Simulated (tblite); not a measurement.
Geometry relaxation, with input and output: CHF$_{3}$Si (charge +1) (part 1 of 2)

The run: geometry relaxation of CHF$_{3}$Si, charge +1, multiplicity 2. Method and program: GFN2-xTB geometry optimisation, gas phase (tblite 0.8.0).

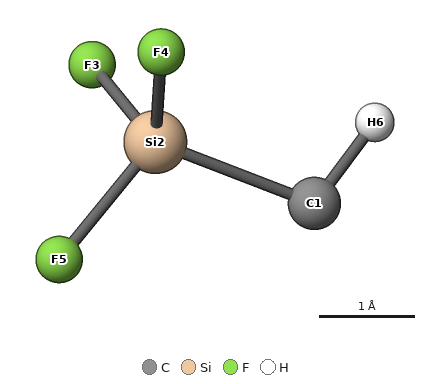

Figure 1. The structure as given in the input (ball-and-stick view, seen at a tilt; atoms are numbered from 1 in the order of the input). Bond lengths as drawn: C–H 1.10 Å, C–Si 1.86 Å and F–Si 1.58 to 1.64 Å.

The input:
```
{"job": {"kind": "relax", "xc": "GFN2-xTB", "basis": "xTB"}, "charge": 1, "multiplicity": 2}
C      1.011900    -0.061800    -0.072600
Si    -0.839700     0.060900     0.022100
F     -1.534700    -0.910300    -1.019100
F     -1.366300     1.555100    -0.245400
F     -1.368400    -0.380300     1.506200
H      1.323800     0.201800    -1.089900
```

The first line tells a small driver script what to run in tblite; the rest is the geometry in Å.

Hardware: 1 CPU thread, shared host.

Run as:
```bash
OMP_NUM_THREADS=1 python <driver script> task.json out
```

Log:
```
step      E/eV     max force
  0    -489.04117    3.985
  1    -489.29540    1.629
  2    -489.36631    1.614
  3    -489.42437    1.137
  4    -489.57879    0.889
  5    -489.61819    0.721
  6    -489.63877    0.506
  7    -489.66488    0.342
  8    -489.67575    0.297
  9    -489.67960    0.214
 10    -489.68389    0.251
 11    -489.68843    0.349
 12    -489.69596    0.388
 13    -489.70042    0.230
 14    -489.70151    0.089
 15    -489.70192    0.072
 16    -489.70233    0.107
 17    -489.70319    0.129
 18    -489.70428    0.130
 19    -489.70508    0.092
 20    -489.70539    0.054
 21    -489.70555    0.060
 22    -489.70592    0.094
 23    -489.70684    0.161
 24    -489.70943    0.276
 25    -489.71361    0.515
 26    -489.71878    0.438
 27    -489.72629    0.244
 28    -489.72999    0.301
 29    -489.73394    0.383
 30    -489.74027    0.343
 31    -489.76983    0.690
 32    -489.78737    1.657
 33    -489.87980    1.879
 34    -490.03932    2.401
 35    -490.13009    2.894
 36    -490.03008    3.595
 37    -490.30348    1.758
 38    -490.56683    1.827
 39    -490.52754    4.635
 40    -490.78813    2.307
 41    -490.97750    3.447
 42    -491.17412    1.835
 43    -491.38260    2.566
 44    -491.44512    2.350
 45    -491.58761    1.486
 46    -491.68769    0.916
 47    -491.83005    1.393
 48    -492.01933    2.114
 49    -492.18975    1.623
 50    -492.30598    0.943
 51    -492.34646    0.924
 52    -492.38510    0.556
 53    -492.40853    0.647
 54    -492.42164    0.582
 55    -492.43200    0.298
 56    -492.43853    0.234
 57    -492.44829    0.504
 58    -492.46037    0.633
 59    -492.47841    0.607
 60    -492.50237    0.550
 61    -492.52677    0.497
 62    -492.53834    0.866
 63    -492.55640    0.701
 64    -492.57039    0.483
 65    -492.59190    0.244
 66    -492.60226    0.382
 67    -492.60671    0.302
 68    -492.60917    0.187
 69    -492.61246    0.272
 70    -492.61409    0.149
 71    -492.61639    0.234
 72    -492.61889    0.198
 73    -492.62108    0.206
 74    -492.62229    0.122
 75    -492.62291    0.061
 76    -492.62315    0.039
 77    -492.62322    0.016
 78    -492.62323    0.010
```

Trajectory as extended XYZ (Å, eV, eV/Å), 73 of the 79 frames kept, from step=0 to step=78:
```
6
Properties=species:S:1:pos:R:3:forces:R:3 step=0 energy=-489.04117
C     1.0119   -0.0618   -0.0726    0.1270   0.1840  -0.5840
Si   -0.8397    0.0609    0.0221   -3.2120   0.0130   2.3580
F    -1.5347   -0.9103   -1.0191    0.5980   0.4110   0.2960
F    -1.3663    1.5551   -0.2454    0.7480  -1.1890   0.1120
F    -1.3684   -0.3803    1.5062    0.8490   0.6180  -2.0430
H     1.3238    0.2018   -1.0899    0.8910  -0.0380  -0.1390
6
Properties=species:S:1:pos:R:3:forces:R:3 step=1 energy=-489.29540
C     1.0137   -0.0592   -0.0809   -0.5490   0.1830  -0.4440
Si   -0.8856    0.0611    0.0557   -1.4680  -0.0420   0.7050
F    -1.5261   -0.9044   -1.0149    0.4990   0.2420   0.1380
F    -1.3557    1.5382   -0.2438    0.4820  -0.4380  -0.0050
F    -1.3563   -0.3714    1.4770    0.1830   0.0690  -0.1790
H     1.3366    0.2012   -1.0919    0.8530  -0.0140  -0.2140
6
Properties=species:S:1:pos:R:3:forces:R:3 step=2 energy=-489.36631
C     1.0015   -0.0547   -0.0921   -0.6960   0.1990  -0.4810
Si   -0.9252    0.0601    0.0763   -0.1950   0.0720  -0.6550
F    -1.5136   -0.8981   -1.0112    0.2880  -0.0550  -0.1530
F    -1.3433    1.5259   -0.2437    0.2350   0.2680  -0.1230
F    -1.3505   -0.3687    1.4690   -0.3660  -0.4470   1.5070
H     1.3577    0.2009   -1.0970    0.7330  -0.0370  -0.0940
6
Properties=species:S:1:pos:R:3:forces:R:3 step=3 energy=-489.42437
C     0.9863   -0.0494   -0.1052   -0.6640   0.1980  -0.4940
Si   -0.9501    0.0610    0.0789    0.1050  -0.2020   0.0630
F    -1.5031   -0.8957   -1.0116    0.0880  -0.3250  -0.4300
F    -1.3333    1.5229   -0.2454    0.0800   0.6930  -0.1950
F    -1.3522   -0.3733    1.4852   -0.2450  -0.3120   1.0660
H     1.3790    0.2000   -1.1007    0.6350  -0.0520  -0.0090
6
Properties=species:S:1:pos:R:3:forces:R:3 step=4 energy=-489.57879
C     0.9167   -0.0257   -0.1651   -0.3240   0.2370  -0.7570
Si   -1.0397    0.0529    0.1125    0.5860  -0.1040   0.6610
F    -1.4657   -0.8990   -1.0277   -0.1630  -0.4650  -0.4930
F    -1.2968    1.5338   -0.2570   -0.0600   0.5080  -0.0770
F    -1.3588   -0.3921    1.5517   -0.1370  -0.0270   0.1550
H     1.4709    0.1956   -1.1131    0.0980  -0.1490   0.5100
6
Properties=species:S:1:pos:R:3:forces:R:3 step=5 energy=-489.61819
C     0.8793   -0.0103   -0.2069   -0.2210   0.1880  -0.6600
Si   -1.0748    0.0501    0.1362    0.6140  -0.1630   0.1690
F    -1.4495   -0.9062   -1.0411   -0.0740  -0.0330   0.0690
F    -1.2793    1.5425   -0.2627   -0.1040   0.0700   0.0700
F    -1.3645   -0.4014    1.5854   -0.1270   0.0800  -0.1900
H     1.5155    0.1908   -1.1096   -0.0870  -0.1420   0.5420
6
Properties=species:S:1:pos:R:3:forces:R:3 step=6 energy=-489.63877
C     0.8688   -0.0043   -0.2259   -0.3710   0.1060  -0.3270
Si   -1.0689    0.0475    0.1411    0.4840  -0.0420   0.0220
F    -1.4481   -0.9081   -1.0424   -0.0350   0.0670   0.1970
F    -1.2782    1.5453   -0.2624   -0.0740  -0.1600   0.1340
F    -1.3684   -0.4022    1.5901   -0.1030   0.0990  -0.2560
H     1.5214    0.1874   -1.0992    0.0990  -0.0700   0.2300
6
Properties=species:S:1:pos:R:3:forces:R:3 step=8 energy=-489.67575
C     0.8129    0.0166   -0.2888    0.0740  -0.0220  -0.0420
Si   -1.0437    0.0411    0.1562   -0.0660   0.0960  -0.1610
F    -1.4421   -0.9093   -1.0353   -0.0270   0.0970   0.2470
F    -1.2750    1.5414   -0.2544   -0.0870  -0.2300   0.1660
F    -1.3845   -0.4011    1.5952   -0.0960   0.0570  -0.1390
H     1.5590    0.1768   -1.0716    0.2020   0.0030  -0.0700
6
Properties=species:S:1:pos:R:3:forces:R:3 step=9 energy=-489.67960
C     0.8090    0.0182   -0.2960    0.1750  -0.0300  -0.0450
Si   -1.0389    0.0417    0.1555   -0.1050   0.0460  -0.0730
F    -1.4431   -0.9081   -1.0300   -0.0560   0.0040   0.1290
F    -1.2774    1.5374   -0.2502   -0.1100  -0.0520   0.1170
F    -1.3880   -0.3992    1.5910   -0.1020   0.0270  -0.0460
H     1.5651    0.1756   -1.0691    0.1980   0.0040  -0.0810
6
Properties=species:S:1:pos:R:3:forces:R:3 step=10 energy=-489.68389
C     0.8082    0.0194   -0.3049    0.2390  -0.0260  -0.0710
Si   -1.0387    0.0427    0.1548   -0.0220  -0.0010   0.0280
F    -1.4449   -0.9073   -1.0226   -0.1070  -0.1270  -0.0370
F    -1.2818    1.5333   -0.2439   -0.1420   0.1680   0.0570
F    -1.3936   -0.3971    1.5869   -0.1070  -0.0080   0.0610
H     1.5775    0.1745   -1.0690    0.1380  -0.0060  -0.0380
6
Properties=species:S:1:pos:R:3:forces:R:3 step=11 energy=-489.68843
C     0.8128    0.0195   -0.3136    0.2030  -0.0230  -0.0580
Si   -1.0367    0.0442    0.1529    0.0430  -0.0480   0.1310
F    -1.4494   -0.9085   -1.0149   -0.1270  -0.2130  -0.1540
F    -1.2898    1.5314   -0.2357   -0.1490   0.3150   0.0120
F    -1.4015   -0.3946    1.5823   -0.0840  -0.0200   0.0950
H     1.5914    0.1735   -1.0698    0.1130  -0.0110  -0.0250
6
Properties=species:S:1:pos:R:3:forces:R:3 step=12 energy=-489.69596
C     0.8213    0.0204   -0.3337    0.1420  -0.0070  -0.0530
Si   -1.0327    0.0466    0.1514    0.0910  -0.0630   0.1780
F    -1.4593   -0.9141   -1.0021   -0.1110  -0.2510  -0.2240
F    -1.3069    1.5322   -0.2194   -0.1220   0.3680  -0.0170
F    -1.4188   -0.3905    1.5766   -0.0210  -0.0210   0.0850
H     1.6230    0.1709   -1.0716    0.0200  -0.0260   0.0300
6
Properties=species:S:1:pos:R:3:forces:R:3 step=13 energy=-489.70042
C     0.8316    0.0200   -0.3474    0.0090   0.0030  -0.0070
Si   -1.0267    0.0487    0.1499    0.0310  -0.0350   0.1010
F    -1.4690   -0.9214   -0.9942   -0.0350  -0.1580  -0.1390
F    -1.3225    1.5367   -0.2064   -0.0550   0.2230  -0.0010
F    -1.4321   -0.3873    1.5722    0.0460  -0.0040   0.0180
H     1.6453    0.1688   -1.0730    0.0030  -0.0300   0.0290
6
Properties=species:S:1:pos:R:3:forces:R:3 step=14 energy=-489.70151
C     0.8323    0.0205   -0.3514   -0.0080   0.0070  -0.0090
Si   -1.0267    0.0489    0.1506   -0.0120   0.0090  -0.0090
F    -1.4705   -0.9249   -0.9945    0.0080  -0.0690  -0.0420
F    -1.3257    1.5403   -0.2037   -0.0230   0.0810   0.0280
F    -1.4342   -0.3872    1.5730    0.0590   0.0050  -0.0120
H     1.6514    0.1678   -1.0728   -0.0230  -0.0330   0.0440
6
Properties=species:S:1:pos:R:3:forces:R:3 step=15 energy=-489.70192
C     0.8324    0.0204   -0.3500   -0.0420   0.0040   0.0080
Si   -1.0273    0.0492    0.1501   -0.0350   0.0260  -0.0570
F    -1.4701   -0.9266   -0.9964    0.0280  -0.0180   0.0140
F    -1.3257    1.5426   -0.2038   -0.0120   0.0070   0.0420
F    -1.4320   -0.3874    1.5734    0.0580   0.0100  -0.0310
H     1.6493    0.1672   -1.0721    0.0030  -0.0290   0.0240
6
Properties=species:S:1:pos:R:3:forces:R:3 step=16 energy=-489.70233
C     0.8304    0.0209   -0.3503   -0.0310   0.0030   0.0040
Si   -1.0290    0.0497    0.1493   -0.0450   0.0400  -0.0880
F    -1.4688   -0.9286   -0.9978    0.0350   0.0160   0.0480
F    -1.3257    1.5451   -0.2030   -0.0100  -0.0420   0.0500
F    -1.4294   -0.3875    1.5738    0.0520   0.0120  -0.0400
H     1.6492    0.1659   -1.0708   -0.0010  -0.0290   0.0250
6
Properties=species:S:1:pos:R:3:forces:R:3 step=17 energy=-489.70319
C     0.8275    0.0215   -0.3511   -0.0340  -0.0010   0.0110
Si   -1.0319    0.0518    0.1456   -0.0560   0.0510  -0.1040
F    -1.4669   -0.9335   -0.9994    0.0420   0.0620   0.0830
F    -1.3280    1.5501   -0.1989   -0.0120  -0.0990   0.0500
F    -1.4235   -0.3869    1.5723    0.0420   0.0140  -0.0490
H     1.6495    0.1624   -1.0673    0.0170  -0.0260   0.0080
6
Properties=species:S:1:pos:R:3:forces:R:3 step=18 energy=-489.70428
C     0.8232    0.0228   -0.3550   -0.0090  -0.0020   0.0060
Si   -1.0362    0.0557    0.1391   -0.0480   0.0500  -0.0880
F    -1.4646   -0.9408   -0.9992    0.0370   0.0900   0.0860
F    -1.3338    1.5568   -0.1902   -0.0230  -0.1200   0.0320
F    -1.4161   -0.3852    1.5683    0.0270   0.0070  -0.0390
H     1.6543    0.1563   -1.0619    0.0150  -0.0270   0.0040
6
Properties=species:S:1:pos:R:3:forces:R:3 step=20 energy=-489.70539
C     0.8209    0.0240   -0.3617    0.0120   0.0030   0.0000
Si   -1.0399    0.0618    0.1299    0.0040   0.0130   0.0090
F    -1.4636   -0.9477   -0.9948    0.0080   0.0450  -0.0060
F    -1.3460    1.5620   -0.1766   -0.0470  -0.0180  -0.0190
F    -1.4094   -0.3821    1.5603    0.0150  -0.0130   0.0130
H     1.6646    0.1475   -1.0558    0.0080  -0.0300   0.0020
6
Properties=species:S:1:pos:R:3:forces:R:3 step=21 energy=-489.70555
C     0.8214    0.0241   -0.3626    0.0090   0.0040   0.0020
Si   -1.0399    0.0628    0.1291    0.0160   0.0030   0.0350
F    -1.4637   -0.9472   -0.9939    0.0020   0.0240  -0.0320
F    -1.3489    1.5618   -0.1753   -0.0510   0.0150  -0.0280
F    -1.4089   -0.3819    1.5592    0.0160  -0.0150   0.0210
H     1.6666    0.1459   -1.0553    0.0080  -0.0310   0.0020
6
Properties=species:S:1:pos:R:3:forces:R:3 step=22 energy=-489.70592
C     0.8220    0.0245   -0.3645    0.0070   0.0060   0.0020
Si   -1.0399    0.0650    0.1282    0.0350  -0.0110   0.0730
F    -1.4633   -0.9453   -0.9930   -0.0050  -0.0080  -0.0690
F    -1.3557    1.5615   -0.1734   -0.0570   0.0640  -0.0380
F    -1.4071   -0.3820    1.5581    0.0190  -0.0180   0.0290
H     1.6705    0.1419   -1.0542    0.0010  -0.0330   0.0040
6
Properties=species:S:1:pos:R:3:forces:R:3 step=23 energy=-489.70684
C     0.8227    0.0257   -0.3677   -0.0020   0.0090   0.0040
Si   -1.0402    0.0709    0.1264    0.0640  -0.0320   0.1340
F    -1.4611   -0.9403   -0.9928   -0.0130  -0.0580  -0.1280
F    -1.3735    1.5619   -0.1701   -0.0650   0.1370  -0.0530
F    -1.3999   -0.3830    1.5561    0.0240  -0.0200   0.0380
H     1.6787    0.1302   -1.0506   -0.0080  -0.0360   0.0050
6
Properties=species:S:1:pos:R:3:forces:R:3 step=24 energy=-489.70943
C     0.8221    0.0298   -0.3754    0.0050   0.0220  -0.0140
Si   -1.0422    0.0884    0.1219    0.1100  -0.0520   0.2480
F    -1.4527   -0.9260   -0.9956   -0.0150  -0.1420  -0.2270
F    -1.4242    1.5650   -0.1624   -0.0760   0.2310  -0.0660
F    -1.3754   -0.3867    1.5520    0.0320  -0.0130   0.0350
H     1.6989    0.0950   -1.0392   -0.0570  -0.0460   0.0240
6
Properties=species:S:1:pos:R:3:forces:R:3 step=25 energy=-489.71361
C     0.8183    0.0411   -0.3893    0.1320   0.0650  -0.1490
Si   -1.0473    0.1376    0.1108    0.1150   0.0390   0.5000
F    -1.4248   -0.8849   -1.0103    0.0150  -0.2550  -0.3630
F    -1.5631    1.5750   -0.1464   -0.0040   0.1260  -0.0240
F    -1.2991   -0.3986    1.5422    0.0500   0.0780  -0.1200
H     1.7427   -0.0047   -1.0058   -0.3090  -0.0540   0.1550
6
Properties=species:S:1:pos:R:3:forces:R:3 step=26 energy=-489.71878
C     0.8195    0.0406   -0.3757   -0.0640   0.0610  -0.0560
Si   -1.0450    0.1415    0.1151    0.1270  -0.0920   0.4090
F    -1.4180   -0.8722   -1.0202    0.0610  -0.2070  -0.2830
F    -1.5688    1.5701   -0.1585   -0.0480   0.2300  -0.0160
F    -1.2847   -0.4024    1.5444    0.0160   0.0690  -0.0810
H     1.7237   -0.0120   -1.0039   -0.0930  -0.0620   0.0260
6
Properties=species:S:1:pos:R:3:forces:R:3 step=27 energy=-489.72629
C     0.8041    0.0513   -0.3734    0.0500   0.0460  -0.1590
Si   -1.0463    0.1733    0.1198    0.0200  -0.1130   0.2150
F    -1.3854   -0.8346   -1.0464    0.1800  -0.0770  -0.0920
F    -1.6477    1.5696   -0.1659   -0.0070   0.0930   0.0700
F    -1.2187   -0.4136    1.5433   -0.0630   0.1050  -0.0940
H     1.7206   -0.0806   -0.9761   -0.1800  -0.0550   0.0590
6
Properties=species:S:1:pos:R:3:forces:R:3 step=28 energy=-489.72999
C     0.7818    0.0590   -0.3808    0.1610   0.0050  -0.1490
Si   -1.0471    0.1713    0.1297   -0.0620  -0.0720  -0.2850
F    -1.3678   -0.8345   -1.0584    0.2530   0.0820   0.1200
F    -1.6360    1.5692   -0.1710   -0.0780   0.1050   0.0840
F    -1.2079   -0.4129    1.5463   -0.1580  -0.0510   0.2510
H     1.7036   -0.0866   -0.9645   -0.1150  -0.0690  -0.0200
6
Properties=species:S:1:pos:R:3:forces:R:3 step=29 energy=-489.73394
C     0.7704    0.0687   -0.3919    0.2800  -0.0100  -0.2610
Si   -1.0520    0.1965    0.1252   -0.1830   0.1100  -0.1850
F    -1.3393   -0.8163   -1.0732    0.3030   0.1420   0.1850
F    -1.7023    1.5773   -0.1615    0.0820  -0.2530   0.1630
F    -1.1599   -0.4173    1.5415   -0.1870   0.0530   0.0420
H     1.7098   -0.1434   -0.9388   -0.2950  -0.0410   0.0570
6
Properties=species:S:1:pos:R:3:forces:R:3 step=30 energy=-489.74027
C     0.7680    0.0713   -0.4039    0.1070   0.0240  -0.1530
Si   -1.0575    0.1967    0.1232   -0.0760   0.1170  -0.0830
F    -1.3290   -0.8216   -1.0726    0.2790   0.1280   0.1540
F    -1.7025    1.5820   -0.1532    0.0750  -0.2820   0.1480
F    -1.1618   -0.4151    1.5429   -0.1800   0.0830  -0.0530
H     1.7095   -0.1479   -0.9351   -0.2050  -0.0700  -0.0140
6
Properties=species:S:1:pos:R:3:forces:R:3 step=31 energy=-489.76983
C     0.7269    0.1029   -0.4802    0.0000   0.0060  -0.0460
Si   -1.0764    0.2232    0.1326    0.1980   0.3180   0.0540
F    -1.2310   -0.8015   -1.0955    0.3420   0.1670   0.2270
F    -1.7720    1.5937   -0.1228    0.1700  -0.6390   0.1960
F    -1.1222   -0.4134    1.5542   -0.2460   0.2070  -0.3940
H     1.7013   -0.2396   -0.8871   -0.4660  -0.0600  -0.0380
6
Properties=species:S:1:pos:R:3:forces:R:3 step=32 energy=-489.78737
C     0.6518    0.1607   -0.6178    0.3080  -0.6820   0.1240
Si   -1.0956    0.2600    0.1608    0.7340   0.8230   0.0180
F    -1.0407   -0.7563   -1.1373    0.4920   0.2680   0.4570
F    -1.8754    1.6044   -0.0789    0.4170  -1.2880   0.2660
F    -1.0707   -0.4089    1.5813   -0.3830   0.3420  -0.8590
H     1.6573   -0.3945   -0.8070   -1.5680   0.5370  -0.0060
6
Properties=species:S:1:pos:R:3:forces:R:3 step=34 energy=-490.03932
C     0.5794    0.2062   -0.7576   -1.5250  -1.0000   0.9180
Si   -1.0726    0.2339    0.2182    1.5740   1.8050   0.1700
F    -0.7714   -0.7067   -1.1716    0.4970   0.0670   0.0310
F    -1.8234    1.5856   -0.0649    0.0930  -1.2910   0.2130
F    -1.1439   -0.3916    1.6524   -0.3620   0.1070  -0.9720
H     1.4586   -0.4619   -0.7754   -0.2770   0.3120  -0.3590
6
Properties=species:S:1:pos:R:3:forces:R:3 step=35 energy=-490.13009
C     0.5370    0.2103   -0.7509   -1.1730  -0.6990   0.5970
Si   -1.0206    0.2670    0.2436    0.5710   2.3870   1.5340
F    -0.6032   -0.6148   -1.2266   -0.7230  -0.4550  -0.9230
F    -1.8751    1.5561   -0.0986    0.3760  -1.6310   0.3160
F    -1.0942   -0.4021    1.6758   -0.4330   0.2870  -1.4110
H     1.2827   -0.5510   -0.7421    1.3820   0.1100  -0.1130
6
Properties=species:S:1:pos:R:3:forces:R:3 step=36 energy=-490.03008
C     0.6089    0.1596   -0.6051   -2.4750   1.1100  -0.4620
Si   -0.9806    0.2973    0.2084   -1.5960   1.5160   2.0020
F    -0.7857   -0.6257   -1.2065    0.9080   0.2240   0.1290
F    -1.8983    1.5364   -0.1307    0.6310  -1.3470   0.4050
F    -1.0699   -0.4156    1.6207   -0.3340   0.5200  -1.2870
H     1.3522   -0.4866   -0.7855    2.8650  -2.0240  -0.7880
6
Properties=species:S:1:pos:R:3:forces:R:3 step=37 energy=-490.30348
C     0.5800    0.1760   -0.7252   -0.1340  -1.7510   0.0800
Si   -0.9717    0.3464    0.2563    0.2440   0.6860   0.3730
F    -0.8113   -0.6295   -1.1835    1.3090   0.2820   0.1360
F    -1.9475    1.5028   -0.0896    0.1180  -0.4400   0.2220
F    -1.1312   -0.4115    1.6109   -0.1890   0.2280  -0.5350
H     1.5084   -0.5187   -0.7676   -1.3480   0.9960  -0.2760
6
Properties=species:S:1:pos:R:3:forces:R:3 step=38 energy=-490.56683
C     0.5249    0.1797   -0.7791   -0.2360  -1.6400   0.7710
Si   -0.9559    0.3576    0.3103    1.3960   0.4500   1.0630
F    -0.6546   -0.5805   -1.2232    0.2770  -0.3470  -0.8190
F    -1.9182    1.4722   -0.1062   -0.6850   0.2720  -0.0650
F    -1.1598   -0.4124    1.6544   -0.2250   0.1980  -0.6470
H     1.3902   -0.5512   -0.7549   -0.5270   1.0680  -0.3040
6
Properties=species:S:1:pos:R:3:forces:R:3 step=39 energy=-490.52754
C     0.5177    0.1533   -0.7629    1.3720   0.1730   1.8360
Si   -0.8816    0.4235    0.3932   -0.7750   2.2300   0.9180
F    -0.5197   -0.4486   -1.2897   -2.6960  -1.9770  -3.2110
F    -2.0219    1.4037   -0.1659    1.4070  -1.4410   0.9060
F    -1.1427   -0.4329    1.6780   -0.2620   0.3230  -0.5500
H     1.2749   -0.6335   -0.7515    0.9540   0.6920   0.1010
6
Properties=species:S:1:pos:R:3:forces:R:3 step=40 energy=-490.78813
C     0.5320    0.1154   -0.6505   -2.1220   0.1750  -0.4930
Si   -0.8958    0.4493    0.3954   -0.1460   0.5190   1.4460
F    -0.5938   -0.4664   -1.3133    0.4290  -0.2120  -0.9440
F    -1.9753    1.3857   -0.2001    0.0090  -0.1050   0.4050
F    -1.1233   -0.4418    1.6608   -0.3230   0.4470  -0.3520
H     1.2828   -0.5768   -0.7910    2.1540  -0.8240  -0.0620
```

Time and hardware: the GFN2-xTB geometry optimisation behind this (6 atoms in its input) needed 0.41 s on one thread of Arm Neoverse N1. The machine was shared with other jobs.
